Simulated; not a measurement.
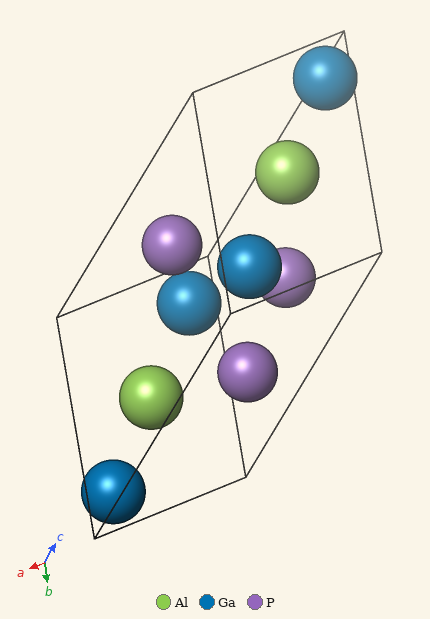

Shown here is a spheres-only view of the crystal, taken slightly off an axis. Thin lines show the simulation cell, with boundary atoms drawn in all their periodic places.

Full input:
```yaml
crystal:
  lattice:
    - [-1.947332112, 1.947332112, 8.257661948]
    - [1.947332112, -1.947332112, 8.257661948]
    - [1.947332112, 1.947332112, -8.257661948]
  atoms:
    - { symbol: Al, position: [0.5, 0.5, 0.0] }
    - { symbol: Ga, position: [0.8333252402, 0.8333252402, 0.0] }
    - { symbol: Ga, position: [0.1666747598, 0.1666747598, 0.0] }
    - { symbol: P, position: [0.4170358245, 0.9170358245, 0.5] }
    - { symbol: P, position: [0.0829641755, 0.5829641755, 0.5] }
    - { symbol: P, position: [0.75, 0.25, 0.5] }
basis:
  ecutwfc: 420
kpoints:
  mp_grid: { grid: [10, 10, 10] }
  band_path:
    path:
      - [[0.0, 0.0, 0.0], [0.0, 0.0, 0.5], [0.25, 0.25, 0.25], [0.0, 0.5, 0.0], [0.0, 0.0, 0.0], [0.5, 0.5, -0.5], [0.26390291, 0.73609709, -0.26390291]]
      - [[-0.26390291, 0.26390291, 0.26390291], [0.0, 0.0, 0.0]]
      - [[0.0, 0.0, 0.5], [-0.02780583, 0.02780583, 0.5]]
      - [[0.5, 0.5, -0.02780583], [0.5, 0.5, -0.5]]
    npoints: 14
hamiltonian:
  xc: pbe
scf:
  occupations: { method: gaussian, width: 0.02 }
  n_extra_bands: 15
output:
  forces: true
  stress: true
  eigenvalues: true
  populations: true
  dos: { projected: true, de: 0.02, nscf_kmesh: { grid: [15, 15, 15] } }
  bader: true
  write_density: true
  write_potential: true
  elf: true
  volumetric_format: npy
```
Run as:
```sh
dft run input.yaml --threads 1 --pin off --max-ram 2560MiB --backend cpu --events-out ev --progress --plain --runs-dir out
```

The calculation used DFT PBE, scalar-relativistic, plane waves, PAW, with plane-wave cutoff 420 eV, the zone sampled with 10×10×10 points, Gaussian smearing of 0.02 eV, no spin polarisation.

Q: How are the electrons shared out in a Bader analysis?

A: Al +2.09 e; Ga +0.84 e; P -1.47 to -0.84 e.

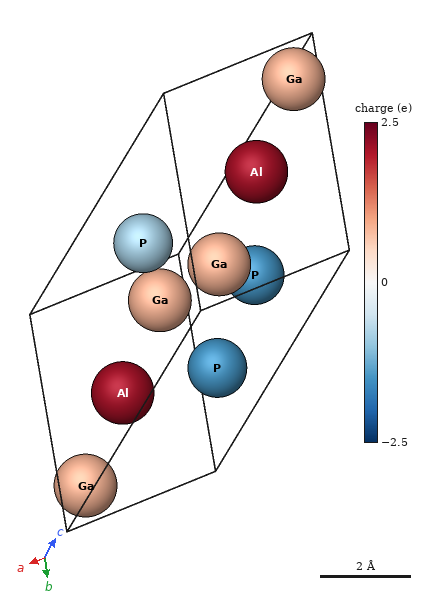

The atoms coloured by those charges.

The initial geometry was a structure type filled with these elements by a generator (whether the compound takes this form wasn't checked). Earlier steps of the study may have refined or changed the cell and positions. It went into a calculation with the program.

Cost: the PBE single point behind this (6 atoms in its input) needed 2.3 min of wall time on one thread of AMD EPYC 9R45 (Zen 5), with a peak memory of 1 GiB. The host was shared, and the program was a development build.
